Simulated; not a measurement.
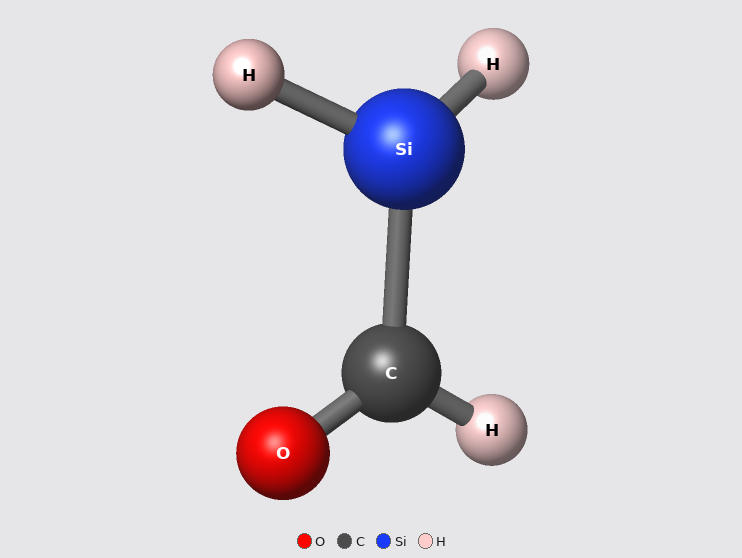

State: neutral, doublet. The geometry was computed by an optimisation with PBE0-D4/def2-TZVP. No frequency run is at hand to confirm it as a minimum.

Question: Give the formula.

Answer: CH₃OSi, 6 atoms: 1 carbon, 3 hydrogen, 1 oxygen and 1 silicon.

Question: Which point group does it belong to?

Answer: C1.

Question: How many atoms are distinct by symmetry?

Answer: 6: 1 O, 1 C, 1 Si, 1 H, 1 H, 1 H.

Question: How many bonds of each kind are drawn?

Answer: 2 Si–H, 1 C–O, 1 C–Si, 1 C–H. Sticks follow a distance rule.

The parts below concern this one geometry. Atoms keep their numbers from picture to picture.

**Electronic properties**

No frequency run is at hand to confirm it as a minimum. Method: UKS PBE0-D4/def2-TZVPP.

Question: What is the HOMO energy (Kohn–Sham orbital)?

Answer: −6.57 eV.

Question: What is the ⟨S²⟩ of the determinant?

Answer: 0.766.

**Charges**

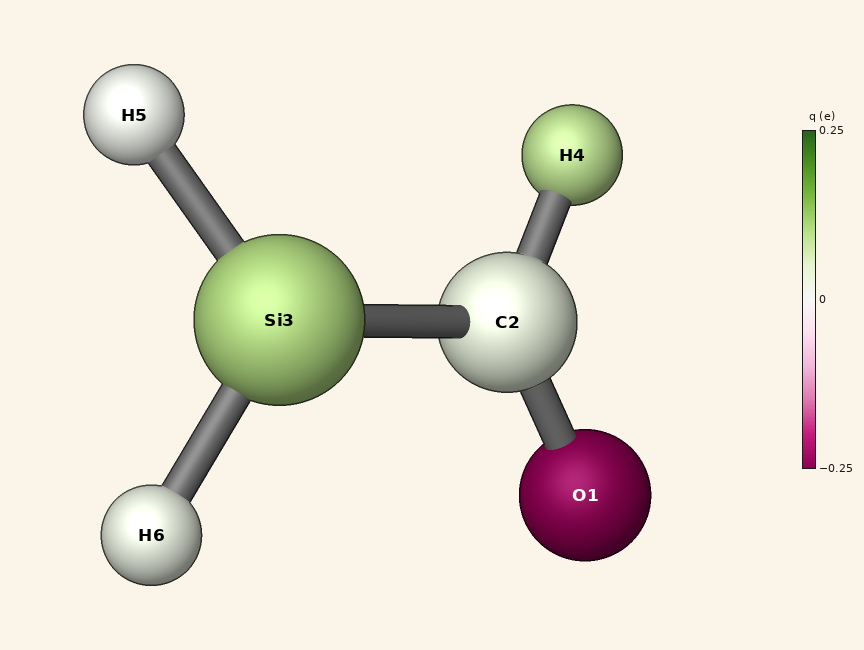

Atoms are coloured by their Mulliken charges. No frequency run is at hand to confirm it as a minimum. Properties computed with UKS PBE0-D4/def2-TZVP.

Question: Which atom carries the highest charge (most positive or least negative)?

Answer: Si3 (0.10 e).

Question: And the lowest?

Answer: O1 (−0.25 e).

Give the Mulliken charges atom by atom.

```json
{"atom": "O1", "value (e)": "−0.25"}
{"atom": "C2", "value (e)": "0.03"}
{"atom": "Si3", "value (e)": "0.10"}
{"atom": "H4", "value (e)": "0.09"}
{"atom": "H5", "value (e)": "0.01"}
{"atom": "H6", "value (e)": "0.02"}
```

**Dipole moment**

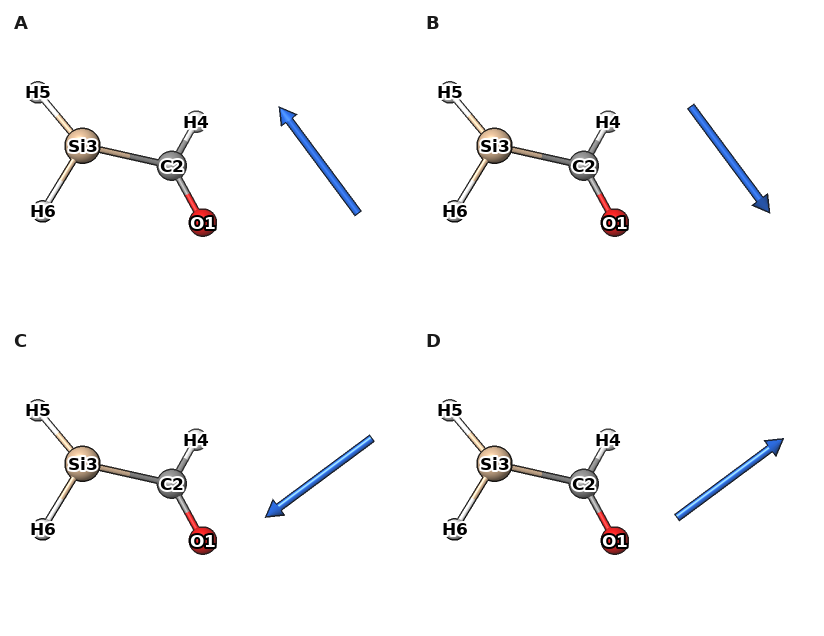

The same molecule four times, each with an arrow. No frequency run is at hand to confirm it as a minimum. Properties computed with UKS PBE0-D4/def2-TZVP.

Question: Which arrow points along the dipole moment, from the negative to the positive end?

Answer: A. The dipole moment is 2.33 D; it points from the side of O1 to the side of H5 (the outermost atoms at the two ends).

Mulliken values depend strongly on the basis set and can even reverse the polarity of a bond.

Wall time of the runs with 6 atoms in the input: PBE0-D4/def2-TZVPP, 2.8 s; PBE0-D4/def2-TZVP, 26 s. They ran on 2 threads of Arm Neoverse V1. Launch command: `dft run in.yaml --threads 2 --pin off --events-out ev --progress --plain --max-ram 4352MiB`. The times give a sense of scale, and aren't a controlled comparison. The hosts were shared, and the program was a development build.
